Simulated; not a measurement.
# CoSi2/Si/NiSi2: the effect of an inserted layer, part 4 of 8

Aim: how does a layer inserted at one face change the conductance of CoSi2/Si/NiSi2? The lower electrode is CoSi2 fluorite(111), the upper one NiSi2 fluorite(111); the barrier is Si diamond(111) (whole bilayers). In the first transport cell, after relaxation, the nearest pair of electrode and barrier is Si–Si at 2.38 Å, along the normal, at the lower face and Si–Si at 2.36 Å, along the normal, at the upper one. Added layers are forced onto the same net, whatever their own spacing. All share a net of side 3.79 Å, which strains the lower electrode by +0.0 %, the upper one by -1.3 % and the barrier by -2.0 %, against typed lattice constants near PBE's. The first steps treat the bulk electrodes alone.

PBE DFT, plane waves, PAW files (the session's first sound run).

So far. Step 4 (Relaxation, 14 atoms): The largest force component on a free atom ends at 0.039 eV/Å. The work functions of the outer faces are 5.22 and 5.43 eV.

### 5. Transmission over a wide range of energy, inserted clean, atomic planes in the barrier 6

This step: PBE DFT, plane waves, PAW files; ballistic transmission by layer matching between semi-infinite leads.

System of this step: CoSi2/Si/NiSi2. The cell holds 57 atoms: 9 Co, 40 Si and 8 Ni. Its edges and angles: a = 3.790 Å, b = 3.790 Å, c = 77.021 Å, α = 90.0°, β = 90.0°, γ = 120.0°. Regions: left electrode, 26 atoms (9 Co and 17 Si); barrier, 6 atoms (6 Si); right electrode, 25 atoms (17 Si and 8 Ni). Vacuum lies along c.

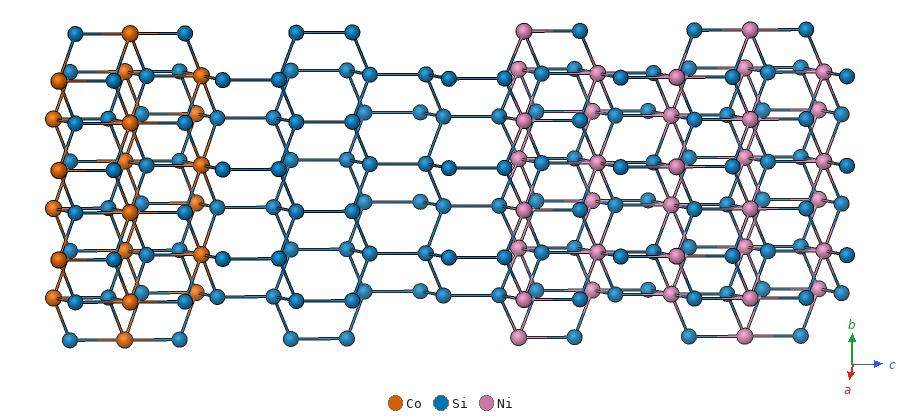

The cell of this step (cobalt orange, silicon blue, nickel pink). Drawn is a stretch of 33 Å of the 63 Å that the atoms span along c, seen along the normal of the bc plane, with neighbouring cells across it.

The relaxed core is set between ideal electrode layers (this cell holds 6 atomic planes between the electrodes; where that differs from the relaxed slab, whole periods were copied in or cut out without a new relaxation), which the solver continues as semi-infinite leads. A wide energy window on a coarse mesh (12×12) shows where the Fermi level lies against the barrier's bands; the projected density of states shows how far the metals' states reach in.

input.yaml reads:

```yaml
crystal:
  lattice:
    - [3.79, 0.0, 0.0]
    - [-1.895, 3.2822362803, 0.0]
    - [0.0, 0.0, 77.02061975]
  atoms:
    - { symbol: Co, position: [0.66666667, 0.33333333, 0.090884753] }
    - { symbol: Si, position: [0.0, 0.0, 0.1008953512] }
    - { symbol: Si, position: [0.66666667, 0.33333333, 0.1210145505] }
    - { symbol: Co, position: [0.0, 0.0, 0.1310251487] }
    - { symbol: Si, position: [0.33333333, 0.66666667, 0.141035747] }
    - { symbol: Si, position: [0.0, 0.0, 0.1611549462] }
    - { symbol: Co, position: [0.33333333, 0.66666667, 0.1711655445] }
    - { symbol: Si, position: [0.66666667, 0.33333333, 0.1811761427] }
    - { symbol: Si, position: [0.33333333, 0.66666667, 0.201295342] }
    - { symbol: Co, position: [0.66666667, 0.33333333, 0.2113059402] }
    - { symbol: Si, position: [0.0, 0.0, 0.2213165385] }
    - { symbol: Si, position: [0.66666667, 0.33333333, 0.2414357377] }
    - { symbol: Co, position: [0.0, 0.0, 0.251446336] }
    - { symbol: Si, position: [0.33333333, 0.66666667, 0.2614569342] }
    - { symbol: Si, position: [0.0, 0.0, 0.2815761335] }
    - { symbol: Co, position: [0.33333333, 0.66666667, 0.2915867317] }
    - { symbol: Si, position: [0.66666667, 0.33333333, 0.30159733] }
    - { symbol: Si, position: [0.33333333, 0.66666667, 0.3217165292] }
    - { symbol: Co, position: [0.66666667, 0.33333333, 0.3317271275] }
    - { symbol: Si, position: [0.0, 0.0, 0.3417377257] }
    - { symbol: Si, position: [0.66666667, 0.33333333, 0.3618569249] }
    - { symbol: Co, position: [0.0, 0.0, 0.3718675232] }
    - { symbol: Si, position: [0.33333333, 0.66666667, 0.3818781215] }
    - { symbol: Si, position: [0.0, 0.0, 0.4019973207] }
    - { symbol: Co, position: [0.33333333, 0.66666667, 0.412007919] }
    - { symbol: Si, position: [0.66666667, 0.33333333, 0.421722688] }
    - { symbol: Si, position: [0.66666667, 0.33333333, 0.4525854037] }
    - { symbol: Si, position: [0.0, 0.0, 0.4631330931] }
    - { symbol: Si, position: [0.0, 0.0, 0.4939305164] }
    - { symbol: Si, position: [0.33333333, 0.66666667, 0.5045580156] }
    - { symbol: Si, position: [0.33333333, 0.66666667, 0.535341419] }
    - { symbol: Si, position: [0.66666667, 0.33333333, 0.5460020708] }
    - { symbol: Si, position: [0.66666667, 0.33333333, 0.5766132821] }
    - { symbol: Ni, position: [0.0, 0.0, 0.5882822404] }
    - { symbol: Si, position: [0.33333333, 0.66666667, 0.5989823141] }
    - { symbol: Si, position: [0.0, 0.0, 0.6190238018] }
    - { symbol: Ni, position: [0.33333333, 0.66666667, 0.6297238755] }
    - { symbol: Si, position: [0.66666667, 0.33333333, 0.6404239491] }
    - { symbol: Si, position: [0.33333333, 0.66666667, 0.6604654369] }
    - { symbol: Ni, position: [0.66666667, 0.33333333, 0.6711655105] }
    - { symbol: Si, position: [0.0, 0.0, 0.6818655841] }
    - { symbol: Si, position: [0.66666667, 0.33333333, 0.7019070719] }
    - { symbol: Ni, position: [0.0, 0.0, 0.7126071455] }
    - { symbol: Si, position: [0.33333333, 0.66666667, 0.7233072191] }
    - { symbol: Si, position: [0.0, 0.0, 0.7433487069] }
    - { symbol: Ni, position: [0.33333333, 0.66666667, 0.7540487805] }
    - { symbol: Si, position: [0.66666667, 0.33333333, 0.7647488542] }
    - { symbol: Si, position: [0.33333333, 0.66666667, 0.7847903419] }
    - { symbol: Ni, position: [0.66666667, 0.33333333, 0.7954904156] }
    - { symbol: Si, position: [0.0, 0.0, 0.8061904892] }
    - { symbol: Si, position: [0.66666667, 0.33333333, 0.826231977] }
    - { symbol: Ni, position: [0.0, 0.0, 0.8369320506] }
    - { symbol: Si, position: [0.33333333, 0.66666667, 0.8476321242] }
    - { symbol: Si, position: [0.0, 0.0, 0.867673612] }
    - { symbol: Ni, position: [0.33333333, 0.66666667, 0.8783736856] }
    - { symbol: Si, position: [0.66666667, 0.33333333, 0.8890737592] }
    - { symbol: Si, position: [0.33333333, 0.66666667, 0.909115247] }
kpoints:
  mp_grid: { grid: [8, 8, 1] }
scf:
  occupations: { method: fermi_dirac, width: 0.1 }
  max_iter: 150
hamiltonian:
  xc: pbe
output:
  transmission:
    kmesh: [12, 12]
    e_range: [-4, 2]
    de: 0.1
    leads: [[11, 14], [43, 46]]
  dos: { projected: true, e_range: [-6, 5], de: 0.05 }
  write_potential: true
  write_density: true
  volumetric_format: npy
```

The run is started by

```
$ dft run input.yaml --threads 8 --pin off --max-ram 24576MiB --backend cpu --events-out ev --progress --plain --runs-dir out
```

Numbers of over 12 decimals in the logs are rounded to 6 here.

Output:

```text
[...]
Crystal: 57 atoms, lattice volume = 958.112 Å³
Basis set: ecut = 420 eV, 18749 PW (Γ)
Bands: 286, of which v1, the nominal top of the filled ones, is band 229 counted from 1 (228 counted from 0)
Symmetry: 6 space group operations
[...]
k-points: 10 of 64 (time reversal used)
[...]
SCF iter   1: F=—  HF=-118302.200985 eV  |F-HF|=—  |Δ(HF+E_count)|=         —  Δρ=1.11e-2  dr2=1.80e1  ethr=1.77e-3  ⟨swp⟩=8.9  Hψ=14686  notcnv=0  defer=122
[...]
SCF iter  12: F=-118302.002637 eV  HF=-118302.002637 eV  |F-HF|=2.48e-8  |Δ(HF+E_count)|=   5.33e-8  Δρ=1.92e-6  dr2=4.38e-8  ethr=2.19e-11  ⟨swp⟩=23.2  Hψ=12456  notcnv=0
SCF 1 converged in 12 iterations: F = -118302.002637 eV  dr2 = 4.38e-8
[...]
transmission: 154 of 1501 steps passed
transmission: 302 of 1501 steps passed
[...]
transmission: 1501 of 1501 steps passed
WARN: The output density's exchange-correlation potential varies sharply where the density is thin. Do not read a vacuum level from v_tot or v_xc, or from such a field of the output density. On a cell that repeats whose density bears no net charge and no dipole along the vacuum's axis use v_es (v_loc + v_h of the components); under efield.dipole_correction with no amplitude use v_es + v_field, which holds any externa [...]
SCF converged after 12 iterations
Free energy (F): -118302.002637 eV
[...]
Internal energy: -118301.353105 eV  (E = F + TS)
E sigma→0 (E₀):  -118301.677871 eV
Entropy (-TS):   -0.649531 eV (-11.395 meV/atom)
Fermi energy:    8.949426 eV
[...]
--- Band table (eV; the first three rows and the last of 10) ---
  k-point 0: bands = [... 225 lower, 10.2819, 10.3224, 10.4488, 10.4488, 10.5920, 10.6890, 10.6890, 10.8040, ... 53 higher]
  k-point 1: bands = [... 225 lower, 9.9090, 9.9553, 9.9571, 9.9946, 10.0445, 10.1939, 10.2253, 10.3958, ... 53 higher]
  k-point 2: bands = [... 225 lower, 9.0056, 9.1319, 9.1339, 9.2131, 9.2640, 9.4759, 9.4919, 9.6186, ... 53 higher]
  k-point 9: bands = [... 225 lower, 8.1064, 8.2317, 8.2848, 8.3505, 8.3943, 8.4290, 8.4582, 8.4745, ... 53 higher]
--- Transmission ---
  basis      : 109 plane waves across, 79 finite elements along
  points     : 19, standing for a mesh of 12 x 12
  energies   : 61 from -4.000000 to 2.000000 eV about the Fermi level, 0.100000 eV apart; the leads are filled to 0.000000 eV, and channels, transmission and decay are at 0.000000 eV
  crystal 0  : Si2Co1, at the sites [11, 14], period 3.0916 Å, over 25.76 Å; its Hamiltonian steps by up to 5.2 meV
    offset         : up to 0.0000 Å between an atom of the period and one for which it stands
    channels       : 1.270833e0 a spin
    conductance    : none, the energies end too early or step too widely for 300 K: set another output.transmission.e_range or a lower de, or, where they end at an eighth of basis.ecutwfc, a higher one
    slowest decay  : 0.1546 /Å at (0.4167, 0.0833)
  crystal 1  : Si2Ni1, at the sites [43, 46], period 3.1919 Å, over 25.53 Å; its Hamiltonian steps by up to 5.5 meV
[...]
channels       : 1.076389e0 a spin
[...]
slowest decay  : 0.0565 /Å at (0.2500, 0.1667)
  junction   : crystal 0 to crystal 1, 20.91 to 56.48 Å
    transmission   : 6.454761e-2 a spin
[...]
```

Elapsed: 3.4 min, on 8 threads of Arm Neoverse V2, shared host; peak memory 9.8 GiB.

Numbers from this step:

```
free energy                                         : -118302.0026 eV
Fermi energy                                        : 8.949 eV
level to which the leads are filled                 : 0 eV from the Fermi level
transmission at the Fermi level (a spin, zone mean) : 0.06455
channels of the lower lead                          : 1.271
channels of the upper lead                          : 1.076
potential step in the lower lead                    : 5.2 meV
potential step in the upper lead                    : 5.5 meV
```

One spin. Table of transmission, zone mean by energy, zero at the Fermi level:

```csv
energy (eV),"transmission, zone mean"
-4.0000,0.304
-3.9000,0.505
-3.8000,0.345
-3.6000,0.365
-3.5000,0.331
-3.3000,0.462
-3.0000,0.371
-2.9000,0.414
-2.8000,0.407
-2.5000,0.215
-2.3000,0.263
-2.0000,0.390
-1.9000,0.620
-1.8000,0.293
-1.5000,0.171
-1.3000,0.146
-1.0000,0.0725
-0.8000,0.0703
-0.5000,0.0541
-0.3000,0.0517
0.0000,0.0645
0.2000,0.0768
0.5000,0.0696
0.7000,0.100
1.0000,0.0465
1.2000,0.0365
1.5000,0.0765
1.7000,0.0921
2.0000,0.380
```

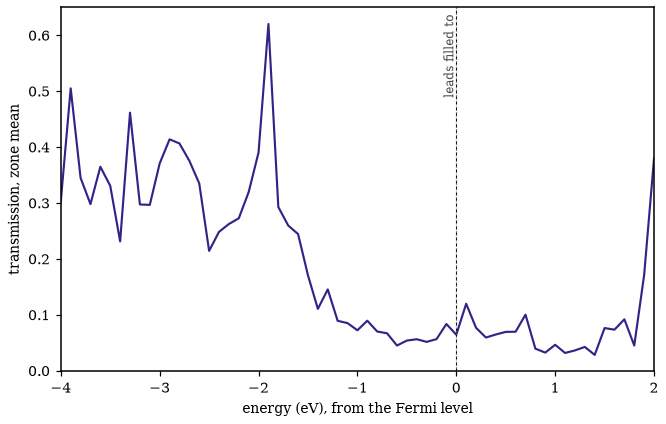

Transmission, zone mean, plotted against energy.

One spin. Open channels, zone mean against energy, zero at the Fermi level:

```csv
energy (eV),lower lead,upper lead
-4.000,2.28,1.19
-3.500,1.77,1.66
-3.000,1.52,1.09
-2.500,1.15,1.59
-2.000,1.49,1.80
-1.500,1.19,1.49
-1.000,1.63,1.02
-0.500,1.84,0.646
0.000,1.27,1.08
0.500,0.979,1.66
1.000,0.556,2.01
1.500,0.514,1.28
2.000,1.30,1.87
```

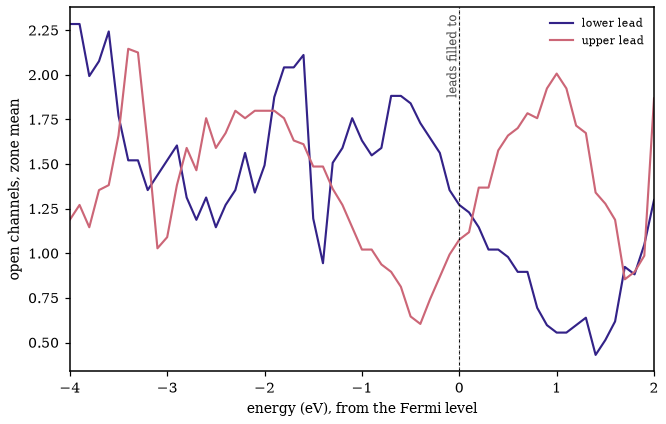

Open channels, zone mean, plotted against energy.

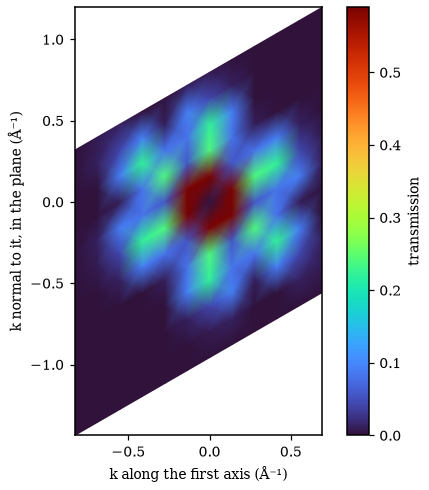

Transmission over k1 and k2. At 0.0000 eV from the Fermi level.

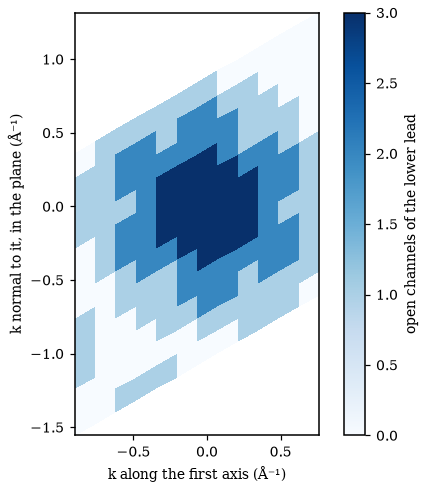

Open channels of the lower lead over k1 and k2. At 0.0000 eV from the Fermi level.

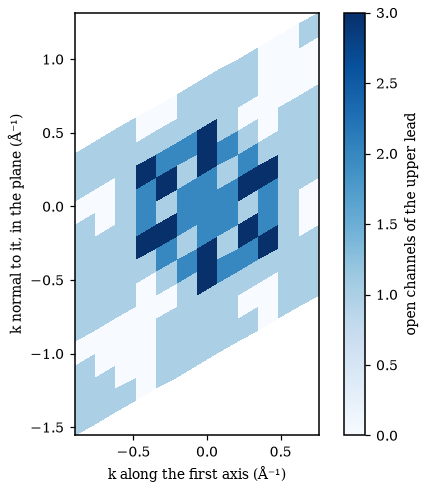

Open channels of the upper lead over k1 and k2. At 0.0000 eV from the Fermi level.

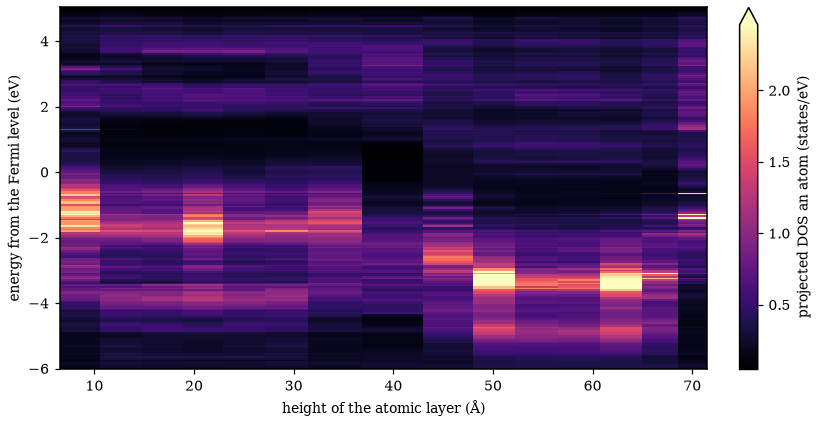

Projected DOS an atom over height of the atomic layer and energy from the Fermi level. Layers: Co Si Si Co Si Si Co Si Si Co Si Si Co Si Si Co Si Si Co Si Si Co Si Si Co Si Si Si Si Si Si Si Si Ni Si Si Ni Si Si Ni Si Si Ni Si Si Ni Si Si Ni Si Si Ni Si Si Ni Si Si; projections on atoms miss part of the total, and the computed bands can run out at the top of the range; a column is the mean of 4 neighbouring layers, the last of those left over.

At the Fermi level the transmission is 0.065, as a zone mean for one spin on this coarse mesh. At the Fermi level the layers of this cell's barrier hold from 0.056 to 0.13 states an eV and atom: none is empty there, through tails of the electrodes' states or through bands of its own. In the worse lead the potential repeats within 5.5 meV, which the program lets pass.

### 6. Conductance, inserted clean, atomic planes in the barrier 6

The conductance needs T(E) within ten thermal energies of the Fermi level, on steps under 1.5 kT, and a finer mesh (24×24), since the current can rest on few wavevectors.

Changes to input.yaml since step 5:

```diff
@@ -72,9 +72,5 @@
   transmission:
-    kmesh: [12, 12]
-    e_range: [-4, 2]
-    de: 0.1
+    kmesh: [24, 24]
+    e_range: [-0.26, 0.27]
+    de: 0.0375
     leads: [[11, 14], [43, 46]]
-  dos: { projected: true, e_range: [-6, 5], de: 0.05 }
-  write_potential: true
-  write_density: true
-  volumetric_format: npy
```

Output:

```text
[...]
Crystal: 57 atoms, lattice volume = 958.112 Å³
Basis set: ecut = 420 eV, 18749 PW (Γ)
Bands: 286, of which v1, the nominal top of the filled ones, is band 229 counted from 1 (228 counted from 0)
Symmetry: 6 space group operations
[...]
k-points: 10 of 64 (time reversal used)
[...]
SCF iter   1: F=—  HF=-118302.200985 eV  |F-HF|=—  |Δ(HF+E_count)|=         —  Δρ=1.11e-2  dr2=1.80e1  ethr=1.77e-3  ⟨swp⟩=8.9  Hψ=14686  notcnv=0  defer=122
[...]
SCF iter  12: F=-118302.002637 eV  HF=-118302.002637 eV  |F-HF|=2.48e-8  |Δ(HF+E_count)|=   5.33e-8  Δρ=1.92e-6  dr2=4.38e-8  ethr=2.19e-11  ⟨swp⟩=23.2  Hψ=12456  notcnv=0
SCF 1 converged in 12 iterations: F = -118302.002637 eV  dr2 = 4.38e-8
[...]
transmission: 344 of 3416 steps passed
transmission: 688 of 3416 steps passed
[...]
transmission: 3416 of 3416 steps passed
SCF converged after 12 iterations
Free energy (F): -118302.002637 eV
[...]
Internal energy: -118301.353105 eV  (E = F + TS)
E sigma→0 (E₀):  -118301.677871 eV
Entropy (-TS):   -0.649531 eV (-11.395 meV/atom)
Fermi energy:    8.949426 eV
[...]
--- Band table (eV; the first three rows and the last of 10) ---
  k-point 0: bands = [... 225 lower, 10.2819, 10.3224, 10.4488, 10.4488, 10.5920, 10.6890, 10.6890, 10.8040, ... 53 higher]
  k-point 1: bands = [... 225 lower, 9.9090, 9.9553, 9.9571, 9.9946, 10.0445, 10.1939, 10.2253, 10.3958, ... 53 higher]
  k-point 2: bands = [... 225 lower, 9.0056, 9.1319, 9.1339, 9.2131, 9.2640, 9.4759, 9.4919, 9.6186, ... 53 higher]
  k-point 9: bands = [... 225 lower, 8.1064, 8.2317, 8.2848, 8.3505, 8.3943, 8.4290, 8.4582, 8.4745, ... 53 higher]
--- Transmission ---
  basis      : 109 plane waves across, 56 finite elements along
  points     : 61, standing for a mesh of 24 x 24
  filling    : by the input's occupations and mesh, since the crystals that have channels conduct as metals do. If one of these is a semiconductor, that mesh has misplaced its level
[...]
filled         : 15.9 meV over the level at which it is neutral
    channels       : 1.286458e0 a spin
    conductance    : 8.0734e14 S/m² at 300 K; may be off by some 0.0 % by where its bands' edges are placed, 3.8 % from the k-mesh, 1.2 % from the distance to neutral
    slowest decay  : 0.0257 /Å at (0.2917, 0.2500)
[...]
filled         : 21.3 meV under the level at which it is neutral
    channels       : 1.039931e0 a spin
[...]
slowest decay  : 0.0495 /Å at (0.3750, 0.2083)
  junction   : crystal 0 to crystal 1, 20.91 to 56.48 Å
    transmission   : 6.667167e-2 a spin
    conductance    : 4.6205e13 S/m² at 300 K (4.7207e13 on every other point, 4.5608e13 on every other energy)
    error estimate : 1.3 % from the energy spacing and 0.4 % from band edges of the leads and from resonances (wavevectors taken as independent; lower de), 11.5 % from the k-mesh, 6.1 % from the steps of its leads' Hamiltonians or their offsets (lay more layers), 1.9 % from the distance to neutral
    resistance     : 2.0273e-2 Ω µm² beyond half of each lead's own
```

Elapsed: 3.4 min, on 8 threads; peak memory 9.3 GiB; 23 min of CPU time.

Numbers from this step:

```
transmission at the Fermi level (a spin, zone mean) : 0.06667
channels of the lower lead                          : 1.286
channels of the upper lead                          : 1.040
ballistic conductance of the lower lead             : 8.07e14 S/m²
ballistic conductance of the upper lead             : 6.67e14 S/m²
junction conductance                                : 4.62e13 S/m²
error estimates by source, in the log's order       : 1.3, 0.4, 11.5, 6.1, 1.9 %
resistance-area product beyond the leads            : 0.02027 Ω um²
```

One spin. Transmission, zone mean against energy, zero at the Fermi level:

```csv
energy (eV),"transmission, zone mean"
-0.260,0.0615
-0.223,0.0859
-0.185,0.0888
-0.147,0.0881
-0.110,0.0843
-0.072,0.0781
-0.035,0.0782
0.003,0.0667
0.040,0.0673
0.077,0.0813
0.115,0.0826
0.152,0.0784
0.190,0.0721
0.228,0.0677
0.265,0.0712
```

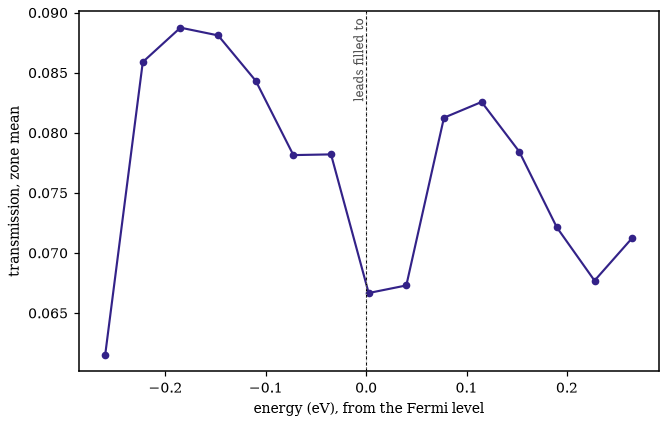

Transmission, zone mean against energy.

One spin. Open channels, zone mean against energy, zero at the Fermi level:

```csv
energy (eV),lower lead,upper lead
-0.260,1.54,0.821
-0.223,1.54,0.832
-0.185,1.49,0.852
-0.147,1.44,0.946
-0.110,1.40,0.998
-0.072,1.38,1.01
-0.035,1.32,1.11
0.003,1.29,1.04
0.040,1.26,1.09
0.077,1.21,1.13
0.115,1.21,1.15
0.152,1.20,1.25
0.190,1.16,1.27
0.228,1.14,1.31
0.265,1.09,1.33
```

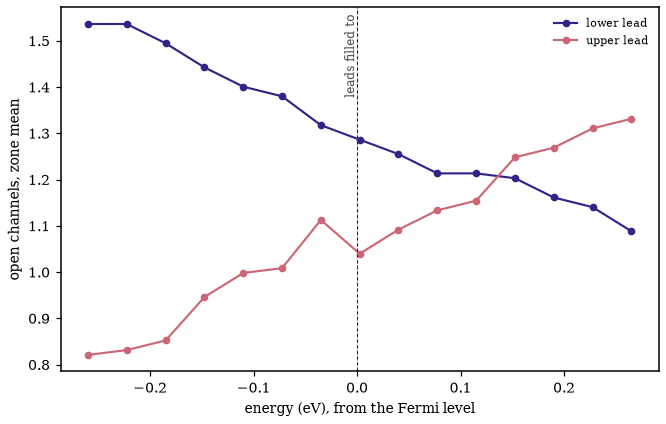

Open channels, zone mean against energy.

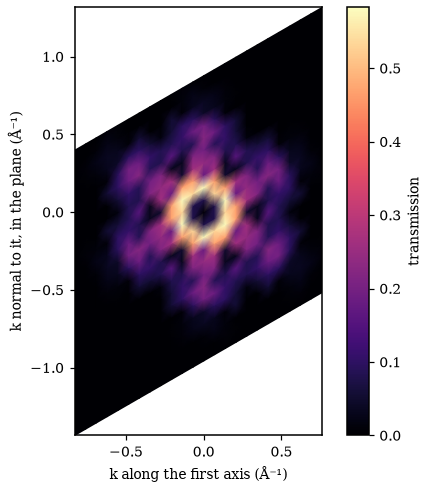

Transmission over k1 and k2. At 0.0025 eV from the Fermi level.

G = 4.6e13 S/m² (1/G = 0.0216 Ω µm²). The largest error estimate is 12 %, from the mesh across the current. In the worse lead the potential repeats within 5.5 meV, which the program lets pass, though it still puts 6.1 % of error on the junction's conductance through them. By hand, Landauer's formula with T at one energy: G = (e²/h) ΣT / A = 3.874e-5 S × 0.133 / 12.44 Å² = 4.2e13 S/m², with T summed over both spins. The printed value averages T over the Fermi window and is 1.1 times this.

(Continued in part 5 of 8.)

[Logs are printed without paths, hosts, clocks, repeated set-up lines and the standing remarks that a program may print on its own settings, such as how far it seeks lower states.]

[Hosts, paths, dates, database ids (printed as entryN), source tags and the programs' standing remarks are cut or masked in the printed files.]
